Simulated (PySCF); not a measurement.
# C3H10Si2: NMR shielding calculation

C3H10Si2, computed with GIAO PBE0/pcSseg-1 NMR shielding, non-relativistic, gas phase (PySCF 2.14.0).

The geometry comes from this level: GFN2-xTB, MD frame at 800 fs, 300 K. It belongs to a series of runs on one base structure; here: MD frame at 800 fs, 300 K. Figures and captions count atoms from 1; the log counts them from 0 in places.

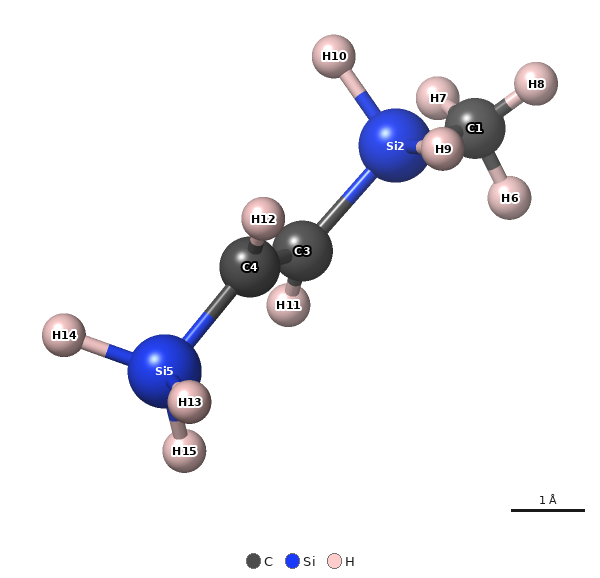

Fig. 1: The input geometry (ball-and-stick view, seen at a tilt; atoms are numbered from 1 in the order of the input).

Input file
```
{"job": {"kind": "nmr", "xc": "PBE0", "basis": "pcSseg-1", "pop": false}, "charge": 0, "multiplicity": 1}
C     -3.341500    -0.617400     1.065900
Si    -1.974800     0.617700     1.129600
C     -0.183500     0.249200     0.492400
C      0.773600     1.153900     0.460600
Si     2.519900     1.053500    -0.265800
H     -3.386900    -1.107700     0.076800
H     -3.271900    -1.392800     1.827700
H     -4.292400    -0.148800     1.137700
H     -2.221700     1.962700     0.530000
H     -1.826100     0.684300     2.618200
H      0.143500    -0.734100     0.098800
H      0.498600     2.151500     0.783200
H      2.719700     2.333200    -1.048100
H      3.492800     1.040200     0.833300
H      2.591600    -0.026400    -1.173000
```

The first line tells a small driver script what to run in PySCF; the rest is the geometry in Å.

Run on 1 CPU thread, shared host.

Launch command:
```bash
OMP_NUM_THREADS=1 python <driver script> task.json out
```

What the program printed
```
coarse grid: 12712 points
cycle   1  E = -698.7683319310  dE =  9.029e-02  |g| = 4.212e-01  |ddm| = 3.335e+00
cycle   2  E = -698.7568020296  dE =  1.153e-02  |g| = 4.643e-01  |ddm| = 7.556e-01
cycle   3  E = -698.8144422741  dE = -5.764e-02  |g| = 2.868e-02  |ddm| = 4.358e-01
cycle   4  E = -698.8145901084  dE = -1.478e-04  |g| = 1.942e-02  |ddm| = 4.335e-02
cycle   5  E = -698.8146802863  dE = -9.018e-05  |g| = 5.833e-03  |ddm| = 1.947e-02
cycle   6  E = -698.8146889034  dE = -8.617e-06  |g| = 1.677e-03  |ddm| = 7.179e-03
final grid: 111200 points
cycle   7  E = -698.8432173457  dE = -1.509e-05  |g| = 6.427e-03  |ddm| = 1.808e-02
cycle   8  E = -698.8432106292  dE =  6.716e-06  |g| = 8.089e-03  |ddm| = 1.349e-02
cycle   9  E = -698.8432283118  dE = -1.768e-05  |g| = 1.044e-03  |ddm| = 7.672e-03
cycle  10  E = -698.8432285753  dE = -2.635e-07  |g| = 2.351e-04  |ddm| = 9.571e-04
cycle  11  E = -698.8432285889  dE = -1.357e-08  |g| = 4.254e-05  |ddm| = 2.175e-04
cycle  12  E = -698.8432285893  dE = -3.654e-10  |g| = 1.791e-05  |ddm| = 5.501e-05
```

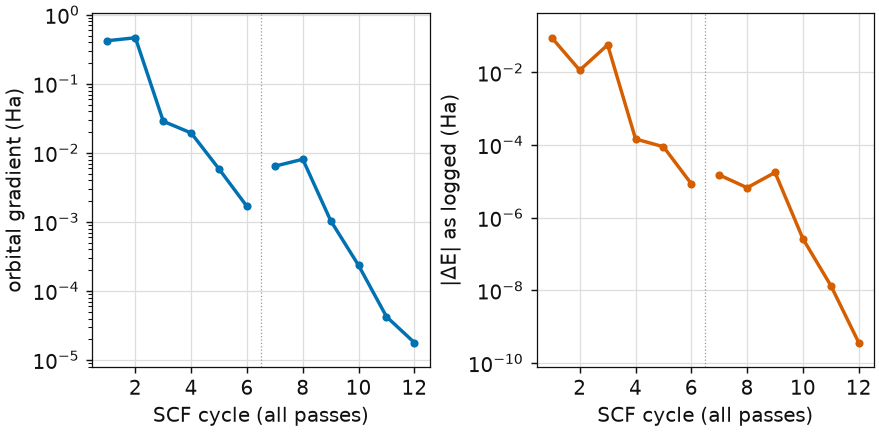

Fig. 2: Convergence of the self-consistent field: orbital gradient and size of the energy change against the SCF cycle. The dotted line marks the change from a coarse to the final integration grid. The first 6 cycles use a coarse grid, the final grid takes over at cycle 7, and the field converges after 12 cycles in all.

```
converged SCF energy = -698.8432285893

GIAO shielding tensors (ppm)
atom      isotropic    diamagn.    paramagn.     s11        s22        s33       span
  0 C      196.221     253.517     -57.296    191.645    195.161    201.858     10.213
  1 Si     396.581     880.251    -483.670    314.756    432.681    442.305    127.549
  2 C       31.817     260.686    -228.869    -90.249     25.777    159.924    250.173
  3 C       37.859     259.992    -222.132    -80.347     18.477    175.447    255.794
  4 Si     422.633     880.448    -457.814    383.249    419.419    465.233     81.984
  5 H       31.072      31.473      -0.400     26.481     28.417     38.319     11.837
  6 H       31.053      29.702       1.351     26.584     28.135     38.439     11.855
  7 H       32.007      27.572       4.435     27.393     28.986     39.642     12.250
  8 H       26.961      29.129      -2.168     23.008     26.884     30.990      7.981
  9 H       26.650      29.036      -2.386     22.683     26.501     30.765      8.082
 10 H       24.655      35.055     -10.400     21.902     23.349     28.714      6.812
 11 H       25.195      33.022      -7.827     22.066     23.899     29.621      7.555
 12 H       26.947      28.297      -1.350     24.107     25.488     31.246      7.139
 13 H       27.296      28.567      -1.271     24.465     25.412     32.012      7.546
 14 H       28.300      30.515      -2.215     25.172     27.089     32.638      7.466
```

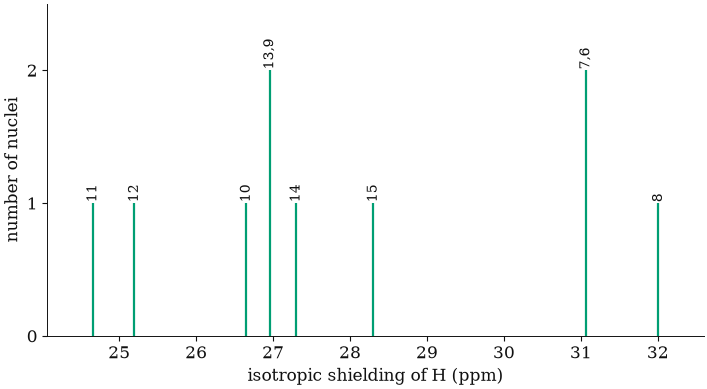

Fig. 3: Isotropic shieldings of the hydrogen nuclei in this fixed geometry, labelled by atom number; shielding grows to the right, so chemical shift grows to the left. The least shielded is H11 (24.7 ppm), the most shielded H8 (32.0 ppm).

Key numbers

- outcome: converged
- total energy: −698.843229 hartree
- HOMO: −7.70 eV
- LUMO: −0.62 eV
- dipole moment: 1.29 D
- isotropic shielding, C: 31.8 to 196.2 ppm
- isotropic shielding, Si: 396.6 to 422.6 ppm
- isotropic shielding, H: 24.7 to 32.0 ppm
- wall time: 30 s
- peak memory: 0.74 GiB

Hardware: one thread of Intel Xeon at 2.5 GHz. The machine was shared with other jobs.
